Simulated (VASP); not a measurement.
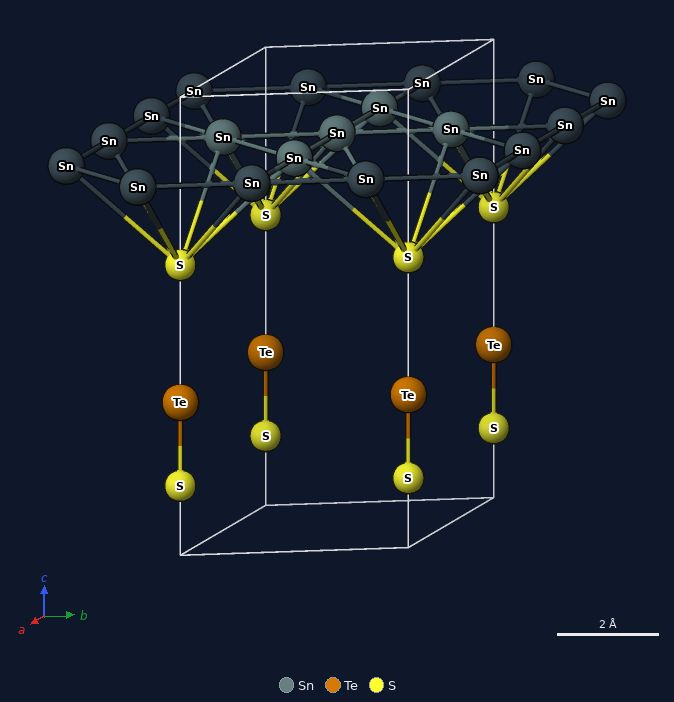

Figure 1. The structure as given in the input (ball-and-stick view of the cell of the calculation, seen slightly off an axis; neighbours outside the cell are drawn fainter). An atom can appear more than once, as a periodic image.

# Sn3TeS2: geometry relaxation (part 1 of 6)

The run: geometry relaxation of Sn3TeS2 (P6mm, 6 atoms in the cell). Method and program: Kohn-Sham DFT of a periodic cell, PBE, VASP PAW PBE potentials, recommended, no spin polarisation (VASP 6.6.1).

The structure was built on a prototype by a generator; it need not be a known phase. The run did not end well.

### OSZICAR
```
N       E                     dE             d eps       ncg     rms          rms(c)
DAV:   1     0.695916517317E+03    0.69592E+03   -0.28858E+04   588   0.212E+03
DAV:   2     0.108611502765E+03   -0.58731E+03   -0.57651E+03   584   0.571E+02
DAV:   3     0.365329408655E+01   -0.10496E+03   -0.10239E+03   716   0.209E+02
DAV:   4    -0.292779292744E+01   -0.65811E+01   -0.64901E+01   644   0.561E+01
DAV:   5    -0.315202222050E+01   -0.22423E+00   -0.22385E+00   824   0.106E+01    0.295E+01
RMM:   6    -0.130384411793E+01    0.18482E+01   -0.30548E+00   636   0.583E+00    0.171E+01
RMM:   7    -0.123988474837E+01    0.63959E-01   -0.19400E+00   663   0.578E+00    0.950E+00
RMM:   8    -0.727530031557E+00    0.51235E+00   -0.70443E-01   710   0.389E+00    0.180E+00
RMM:   9    -0.711854234208E+00    0.15676E-01   -0.19529E-01   768   0.205E+00    0.119E+00
RMM:  10    -0.706004837125E+00    0.58494E-02   -0.62235E-02   678   0.116E+00    0.469E-01
RMM:  11    -0.706884625640E+00   -0.87979E-03   -0.14517E-02   791   0.583E-01    0.258E-01
RMM:  12    -0.707019687949E+00   -0.13506E-03   -0.25309E-03   587   0.250E-01    0.128E-01
RMM:  13    -0.707112246407E+00   -0.92558E-04   -0.67975E-04   592   0.157E-01
   1 F= -.70711225E+00 E0= -.66712130E+00  d E =-.707112E+00
       N       E                     dE             d eps       ncg     rms          rms(c)
DAV:   1    -0.546077950351E+03   -0.54537E+03   -0.23777E+04   800   0.160E+03    0.200E+02
RMM:   2    -0.110587032684E+03    0.43549E+03   -0.10516E+03   837   0.206E+02    0.785E+01
RMM:   3     0.526847127802E+02    0.16327E+03   -0.51403E+02   774   0.175E+02    0.392E+01
RMM:   4     0.574225341279E+02    0.47378E+01   -0.14619E+02   776   0.891E+01    0.536E+01
RMM:   5     0.540710786098E+02   -0.33515E+01   -0.33654E+01   809   0.367E+01    0.595E+01
RMM:   6     0.517304309282E+02   -0.23406E+01   -0.15297E+01   817   0.228E+01    0.559E+01
RMM:   7     0.539808758048E+02    0.22504E+01   -0.34134E+01   792   0.366E+01    0.803E+01
RMM:   8     0.447485714060E+02   -0.92323E+01   -0.15720E+01   778   0.168E+01    0.149E+02
RMM:   9     0.633348455840E+02    0.18586E+02   -0.30608E+01   837   0.457E+01    0.308E+02
RMM:  10     0.629109588215E+02   -0.42389E+00   -0.12344E+01   887   0.256E+01    0.283E+02
RMM:  11     0.651645502893E+02    0.22536E+01   -0.28076E+00   907   0.188E+01    0.247E+02
RMM:  12     0.654844925404E+02    0.31994E+00    0.11802E+00  1020   0.168E+01    0.264E+02
RMM:  13     0.667259967728E+02    0.12415E+01   -0.85701E-01   825   0.177E+01    0.253E+02
RMM:  14     0.650430739161E+02   -0.16829E+01    0.23426E-01   836   0.189E+01    0.271E+02
RMM:  15     0.653558363436E+02    0.31276E+00    0.42386E-01  1024   0.151E+01    0.281E+02
RMM:  16     0.656625765057E+02    0.30674E+00   -0.10557E+00  1002   0.142E+01    0.295E+02
RMM:  17     0.667604144144E+02    0.10978E+01   -0.96808E-01   882   0.138E+01    0.301E+02
RMM:  18     0.665773603971E+02   -0.18305E+00   -0.95799E-01   983   0.131E+01    0.306E+02
RMM:  19     0.662987213477E+02   -0.27864E+00   -0.26802E+00  1025   0.125E+01    0.312E+02
RMM:  20     0.661453075930E+02   -0.15341E+00   -0.26162E+00   927   0.122E+01    0.318E+02
RMM:  21     0.658883209402E+02   -0.25699E+00   -0.29884E+00   971   0.118E+01    0.322E+02
RMM:  22     0.657088841810E+02   -0.17944E+00   -0.29376E+00   942   0.114E+01    0.325E+02
RMM:  23     0.671785929019E+02    0.14697E+01   -0.28288E+00   997   0.124E+01    0.325E+02
RMM:  24     0.677355253940E+02    0.55693E+00   -0.18571E+00   963   0.113E+01    0.333E+02
RMM:  25     0.710695097293E+02    0.33340E+01   -0.44346E+00  1064   0.130E+01    0.313E+02
RMM:  26     0.750039018692E+02    0.39344E+01   -0.10049E+01  1068   0.145E+01    0.281E+02
RMM:  27     0.752820650949E+02    0.27816E+00    0.22053E-01  1040   0.105E+01    0.298E+02
RMM:  28     0.747287522660E+02   -0.55331E+00    0.55682E-01  1024   0.998E+00    0.319E+02
RMM:  29     0.747401342160E+02    0.11382E-01   -0.63191E-01  1043   0.890E+00    0.320E+02
RMM:  30     0.740175641841E+02   -0.72257E+00   -0.11303E+00   976   0.910E+00    0.333E+02
RMM:  31     0.748527155242E+02    0.83515E+00   -0.27592E-01   972   0.865E+00    0.315E+02
RMM:  32     0.754336444408E+02    0.58093E+00   -0.15619E+00  1013   0.810E+00    0.289E+02
RMM:  33     0.753887379949E+02   -0.44906E-01   -0.14462E-02  1018   0.761E+00    0.291E+02
RMM:  34     0.754463868335E+02    0.57649E-01   -0.80783E-01  1009   0.738E+00    0.291E+02
RMM:  35     0.764676862000E+02    0.10213E+01   -0.10326E+00   997   0.761E+00    0.273E+02
RMM:  36     0.779945240901E+02    0.15268E+01   -0.40941E+00  1061   0.893E+00    0.225E+02
RMM:  37     0.786388959880E+02    0.64437E+00   -0.32179E+00  1064   0.817E+00    0.178E+02
RMM:  38     0.789384693386E+02    0.29957E+00   -0.24826E-02  1046   0.730E+00    0.170E+02
RMM:  39     0.791044570440E+02    0.16599E+00    0.16747E+00  1049   0.697E+00    0.181E+02
RMM:  40     0.791843558357E+02    0.79899E-01    0.94922E-01  1037   0.652E+00    0.183E+02
RMM:  41     0.792948879658E+02    0.11053E+00    0.72114E-01  1024   0.630E+00    0.183E+02
RMM:  42     0.794062388815E+02    0.11135E+00    0.83728E-01  1025   0.598E+00    0.182E+02
RMM:  43     0.794758980943E+02    0.69659E-01    0.13784E+00  1015   0.606E+00    0.191E+02
RMM:  44     0.796507000069E+02    0.17480E+00    0.27640E-01  1031   0.576E+00    0.186E+02
RMM:  45     0.799421061521E+02    0.29141E+00   -0.14612E-01  1039   0.582E+00    0.173E+02
RMM:  46     0.800327834034E+02    0.90677E-01    0.10472E-01  1030   0.564E+00    0.162E+02
RMM:  47     0.796002053046E+02   -0.43258E+00   -0.82185E-01  1047   0.566E+00    0.171E+02
RMM:  48     0.795211715575E+02   -0.79034E-01    0.50042E-02  1020   0.511E+00    0.173E+02
RMM:  49     0.794811033419E+02   -0.40068E-01    0.25500E-01   965   0.503E+00    0.173E+02
RMM:  50     0.794305948973E+02   -0.50508E-01    0.10706E-01  1009   0.485E+00    0.171E+02
RMM:  51     0.794316108608E+02    0.10160E-02   -0.27703E-02   973   0.469E+00    0.169E+02
RMM:  52     0.795110628754E+02    0.79452E-01    0.68909E-02   944   0.466E+00    0.163E+02
RMM:  53     0.795217739192E+02    0.10711E-01   -0.88769E-02   984   0.454E+00    0.163E+02
RMM:  54     0.796967923364E+02    0.17502E+00    0.11554E-02  1019   0.472E+00    0.164E+02
RMM:  55     0.797209898844E+02    0.24198E-01    0.12307E-02   957   0.443E+00    0.165E+02
RMM:  56     0.797569441891E+02    0.35954E-01    0.67568E-02   979   0.437E+00    0.164E+02
RMM:  57     0.797113870689E+02   -0.45557E-01   -0.15058E-01  1008   0.446E+00    0.167E+02
RMM:  58     0.797937845665E+02    0.82397E-01    0.46768E-02   959   0.428E+00    0.167E+02
RMM:  59     0.798133284234E+02    0.19544E-01   -0.25045E-02   905   0.418E+00    0.166E+02
RMM:  60     0.799143371129E+02    0.10101E+00   -0.27561E-02   909   0.416E+00
   2 F= 0.79914337E+02 E0= 0.79970182E+02  d E =0.806214E+02
       N       E                     dE             d eps       ncg     rms          rms(c)
DAV:   1    -0.136452286688E+03   -0.21627E+03   -0.28782E+03   832   0.279E+02    0.268E+02
RMM:   2     0.675249431957E+01    0.14320E+03   -0.94804E+02   761   0.295E+02    0.242E+01
RMM:   3     0.157797400440E+01   -0.51745E+01   -0.27699E+02   723   0.107E+02    0.685E+01
RMM:   4    -0.310986344966E+01   -0.46878E+01   -0.57542E+01   768   0.412E+01    0.936E+01
RMM:   5    -0.473022400322E+01   -0.16204E+01   -0.20726E+01   827   0.172E+01    0.986E+01
RMM:   6    -0.540474448192E+01   -0.67452E+00   -0.77590E+00   723   0.107E+01    0.119E+02
RMM:   7    -0.193798608300E+02   -0.13975E+02   -0.57207E+01   746   0.277E+01    0.265E+02
RMM:   8    -0.275715034272E+02   -0.81916E+01   -0.20069E+01   722   0.234E+01    0.415E+02
RMM:   9    -0.207626408347E+02    0.68089E+01   -0.12194E+01   675   0.191E+01    0.269E+02
RMM:  10    -0.910740538196E+01    0.11655E+02   -0.29764E+01   786   0.329E+01    0.251E+01
RMM:  11    -0.616120967469E+01    0.29462E+01   -0.71239E+00   734   0.742E+00    0.126E+01
RMM:  12    -0.457818371582E+01    0.15830E+01   -0.16980E+01   767   0.114E+01    0.522E+01
RMM:  13    -0.523610245796E+01   -0.65792E+00   -0.62267E+00   799   0.375E+00    0.533E+01
RMM:  14    -0.545771616052E+01   -0.22161E+00   -0.40326E+00   698   0.396E+00    0.310E+01
RMM:  15    -0.533865966451E+01    0.11906E+00   -0.12868E+00   697   0.385E+00    0.124E+01
RMM:  16    -0.536112992560E+01   -0.22470E-01   -0.94245E-01   709   0.208E+00    0.693E+00
RMM:  17    -0.541152448159E+01   -0.50395E-01   -0.50869E-01   720   0.165E+00    0.261E+00
RMM:  18    -0.542630191652E+01   -0.14777E-01   -0.23620E-01   791   0.851E-01    0.385E+00
RMM:  19    -0.546280566592E+01   -0.36504E-01   -0.34587E-01   700   0.101E+00    0.113E+00
RMM:  20    -0.545962552386E+01    0.31801E-02   -0.10642E-01   725   0.727E-01    0.283E+00
RMM:  21    -0.546882793107E+01   -0.92024E-02   -0.77445E-02   677   0.499E-01    0.392E+00
RMM:  22    -0.547648097258E+01   -0.76530E-02   -0.95418E-02   621   0.429E-01    0.299E+00
RMM:  23    -0.548632669472E+01   -0.98457E-02   -0.92630E-02   599   0.373E-01    0.176E+00
RMM:  24    -0.548979535692E+01   -0.34687E-02   -0.31806E-02   620   0.345E-01    0.664E-01
RMM:  25    -0.548994745379E+01   -0.15210E-03   -0.11136E-03   629   0.355E-01    0.268E-01
RMM:  26    -0.548856190327E+01    0.13856E-02    0.12840E-02   516   0.252E-01    0.298E-01
RMM:  27    -0.548843841059E+01    0.12349E-03    0.11272E-03   475   0.227E-01    0.238E-01
RMM:  28    -0.548756438652E+01    0.87402E-03    0.91976E-03   398   0.206E-01    0.236E-01
RMM:  29    -0.548707968765E+01    0.48470E-03    0.54722E-03   494   0.215E-01    0.168E-01
RMM:  30    -0.548574677247E+01    0.13329E-02    0.13452E-02   331   0.195E-01    0.119E-01
RMM:  31    -0.548420353255E+01    0.15432E-02    0.15236E-02   400   0.195E-01    0.617E-02
RMM:  32    -0.548280657877E+01    0.13970E-02    0.13979E-02   293   0.185E-01    0.723E-02
RMM:  33    -0.548147731014E+01    0.13293E-02    0.13384E-02   289   0.182E-01    0.780E-02
RMM:  34    -0.548004213893E+01    0.14352E-02    0.14384E-02   271   0.176E-01    0.822E-02
RMM:  35    -0.547876628736E+01    0.12759E-02    0.12765E-02   260   0.173E-01    0.885E-02
RMM:  36    -0.547714973855E+01    0.16165E-02    0.16195E-02   256   0.166E-01    0.967E-02
RMM:  37    -0.547573935349E+01    0.14104E-02    0.13741E-02   293   0.164E-01    0.101E-01
RMM:  38    -0.547422274485E+01    0.15166E-02    0.15001E-02   255   0.160E-01    0.106E-01
RMM:  39    -0.547296362684E+01    0.12591E-02    0.12617E-02   246   0.161E-01    0.113E-01
RMM:  40    -0.547154453304E+01    0.14191E-02    0.14126E-02   245   0.157E-01    0.120E-01
RMM:  41    -0.547026884007E+01    0.12757E-02    0.12677E-02   246   0.156E-01    0.126E-01
RMM:  42    -0.546894299916E+01    0.13258E-02    0.13180E-02   237   0.151E-01    0.133E-01
RMM:  43    -0.546768654980E+01    0.12564E-02    0.12458E-02   233   0.151E-01    0.139E-01
RMM:  44    -0.546642912344E+01    0.12574E-02    0.12488E-02   232   0.149E-01    0.146E-01
RMM:  45    -0.546522143002E+01    0.12077E-02    0.11962E-02   247   0.151E-01    0.152E-01
RMM:  46    -0.546400487336E+01    0.12166E-02    0.11943E-02   230   0.149E-01    0.157E-01
RMM:  47    -0.546277497275E+01    0.12299E-02    0.11924E-02   228   0.146E-01    0.161E-01
RMM:  48    -0.546161137799E+01    0.11636E-02    0.11313E-02   241   0.145E-01    0.166E-01
RMM:  49    -0.546053080428E+01    0.10806E-02    0.10697E-02   236   0.142E-01    0.171E-01
RMM:  50    -0.545948328864E+01    0.10475E-02    0.10322E-02   222   0.141E-01    0.177E-01
RMM:  51    -0.545840959771E+01    0.10737E-02    0.10353E-02   231   0.141E-01    0.180E-01
RMM:  52    -0.545742316784E+01    0.98643E-03    0.96682E-03   248   0.146E-01    0.186E-01
RMM:  53    -0.545648967441E+01    0.93349E-03    0.92341E-03   233   0.139E-01    0.191E-01
RMM:  54    -0.545558436696E+01    0.90531E-03    0.88394E-03   225   0.138E-01    0.196E-01
RMM:  55    -0.545468081910E+01    0.90355E-03    0.87545E-03   230   0.140E-01    0.201E-01
RMM:  56    -0.545389745629E+01    0.78336E-03    0.77632E-03   230   0.137E-01    0.206E-01
RMM:  57    -0.545313992921E+01    0.75753E-03    0.75540E-03   223   0.136E-01    0.212E-01
RMM:  58    -0.545237971706E+01    0.76021E-03    0.73203E-03   210   0.134E-01    0.216E-01
RMM:  59    -0.545166791533E+01    0.71180E-03    0.68884E-03   228   0.136E-01    0.220E-01
RMM:  60    -0.545102137705E+01    0.64654E-03    0.63163E-03   225   0.136E-01
   3 F= -.54510214E+01 E0= -.54176378E+01  d E =-.474391E+01
       N       E                     dE             d eps       ncg     rms          rms(c)
DAV:   1    -0.147615601666E+02   -0.93099E+01   -0.10593E+02   680   0.490E+01    0.551E+00
RMM:   2    -0.159787306371E+02   -0.12172E+01   -0.16500E+01   676   0.152E+01    0.202E+00
RMM:   3    -0.162571521593E+02   -0.27842E+00   -0.42809E+00   720   0.654E+00    0.186E+00
RMM:   4    -0.162966374319E+02   -0.39485E-01   -0.67854E-01   716   0.281E+00    0.155E+00
RMM:   5    -0.163016252511E+02   -0.49878E-02   -0.18923E-01   737   0.163E+00    0.918E-01
RMM:   6    -0.163141834976E+02   -0.12558E-01   -0.13756E-01   739   0.931E-01    0.185E-01
RMM:   7    -0.163240318691E+02   -0.98484E-02   -0.83885E-02   817   0.546E-01    0.152E-01
RMM:   8    -0.163360997301E+02   -0.12068E-01   -0.88953E-02   659   0.272E-01    0.899E-02
RMM:   9    -0.163433429886E+02   -0.72433E-02   -0.57072E-02   592   0.185E-01    0.388E-02
RMM:  10    -0.163485903895E+02   -0.52474E-02   -0.46936E-02   470   0.116E-01    0.442E-02
RMM:  11    -0.163521725617E+02   -0.35822E-02   -0.31582E-02   451   0.968E-02    0.194E-02
RMM:  12    -0.163553420257E+02   -0.31695E-02   -0.29050E-02   381   0.718E-02    0.861E-03
RMM:  13    -0.163576550432E+02   -0.23130E-02   -0.21007E-02   338   0.620E-02    0.225E-02
RMM:  14    -0.163595523985E+02   -0.18974E-02   -0.17852E-02   284   0.517E-02    0.308E-02
RMM:  15    -0.163609853018E+02   -0.14329E-02   -0.13109E-02   255   0.493E-02    0.510E-02
RMM:  16    -0.163620075085E+02   -0.10222E-02   -0.10630E-02   268   0.469E-02    0.337E-02
RMM:  17    -0.163627666611E+02   -0.75915E-03   -0.73530E-03   264   0.434E-02    0.361E-02
RMM:  18    -0.163634272203E+02   -0.66056E-03   -0.64667E-03   228   0.394E-02    0.420E-02
RMM:  19    -0.163638964232E+02   -0.46920E-03   -0.44752E-03   207   0.354E-02    0.499E-02
RMM:  20    -0.163642719425E+02   -0.37552E-03   -0.38536E-03   199   0.337E-02    0.518E-02
RMM:  21    -0.163644909674E+02   -0.21902E-03   -0.25422E-03   230   0.364E-02    0.467E-02
RMM:  22    -0.163646977490E+02   -0.20678E-03   -0.23518E-03   220   0.294E-02    0.439E-02
RMM:  23    -0.163648423892E+02   -0.14464E-03   -0.14997E-03   182   0.284E-02    0.461E-02
RMM:  24    -0.163649804636E+02   -0.13807E-03   -0.13768E-03   168   0.270E-02    0.498E-02
RMM:  25    -0.163650700023E+02   -0.89539E-04   -0.97077E-04   186   0.303E-02
   4 F= -.16365070E+02 E0= -.16319645E+02  d E =-.156580E+02
       N       E                     dE             d eps       ncg     rms          rms(c)
DAV:   1    -0.273689676656E+02   -0.11004E+02   -0.30319E+02   624   0.145E+02    0.273E+01
RMM:   2    -0.195842183330E+02    0.77847E+01   -0.34943E+01   664   0.496E+01    0.836E+00
RMM:   3    -0.184640401598E+02    0.11202E+01   -0.85765E+00   668   0.178E+01    0.695E+00
RMM:   4    -0.179255233402E+02    0.53852E+00   -0.17276E+00   705   0.761E+00    0.684E+00
RMM:   5    -0.178616019794E+02    0.63921E-01   -0.12950E+00   691   0.464E+00    0.273E+00
RMM:   6    -0.176476790490E+02    0.21392E+00   -0.35959E-01   727   0.295E+00    0.112E+00
RMM:   7    -0.176335977165E+02    0.14081E-01   -0.17858E-01   711   0.198E+00    0.546E-01
RMM:   8    -0.176413149281E+02   -0.77172E-02   -0.68254E-02   820   0.107E+00    0.708E-01
RMM:   9    -0.176429131394E+02   -0.15982E-02   -0.13980E-02   777   0.475E-01    0.402E-01
RMM:  10    -0.176416299014E+02    0.12832E-02   -0.69212E-03   600   0.270E-01    0.106E-01
RMM:  11    -0.176427156013E+02   -0.10857E-02   -0.42333E-03   574   0.178E-01    0.601E-02
RMM:  12    -0.176427615732E+02   -0.45972E-04   -0.12055E-03   493   0.991E-02    0.367E-02
RMM:  13    -0.176428409145E+02   -0.79341E-04   -0.10231E-03   423   0.695E-02    0.250E-02
RMM:  14    -0.176428413006E+02   -0.38605E-06   -0.46638E-04   385   0.532E-02
   5 F= -.17642841E+02 E0= -.17609838E+02  d E =-.169357E+02
       N       E                     dE             d eps       ncg     rms          rms(c)
DAV:   1    -0.310635838062E+02   -0.13421E+02   -0.68628E+02   636   0.316E+02    0.704E+01
RMM:   2    -0.211581648040E+02    0.99054E+01   -0.53115E+01   673   0.596E+01    0.180E+01
RMM:   3    -0.192005220514E+02    0.19576E+01   -0.15298E+01   741   0.327E+01    0.264E+01
RMM:   4    -0.191526639094E+02    0.47858E-01   -0.27282E+00   683   0.113E+01    0.252E+01
RMM:   5    -0.179486097725E+02    0.12041E+01   -0.17885E+00   666   0.805E+00    0.659E+00
RMM:   6    -0.175503245620E+02    0.39829E+00   -0.13674E+00   671   0.651E+00    0.341E+00
RMM:   7    -0.172201899344E+02    0.33013E+00   -0.37749E-01   693   0.448E+00    0.289E+00
RMM:   8    -0.172065375634E+02    0.13652E-01   -0.14056E-01   803   0.185E+00    0.173E+00
RMM:   9    -0.172125592460E+02   -0.60217E-02   -0.11109E-01   724   0.115E+00    0.127E+00
RMM:  10    -0.172106788253E+02    0.18804E-02   -0.25290E-02   747   0.562E-01    0.547E-01
RMM:  11    -0.172115379102E+02   -0.85908E-03   -0.27234E-02   652   0.425E-01    0.255E-01
RMM:  12    -0.172121919597E+02   -0.65405E-03   -0.10644E-02   593   0.197E-01    0.724E-02
```

The PBE cell relaxation behind this (6 atoms in its input) lasted 11 min of wall time on one MPI rank of Intel Xeon Platinum 8488C (Sapphire Rapids). The command was `mpirun -np 1 vasp_std > vasp.out`. The host was shared, so the time is rough.
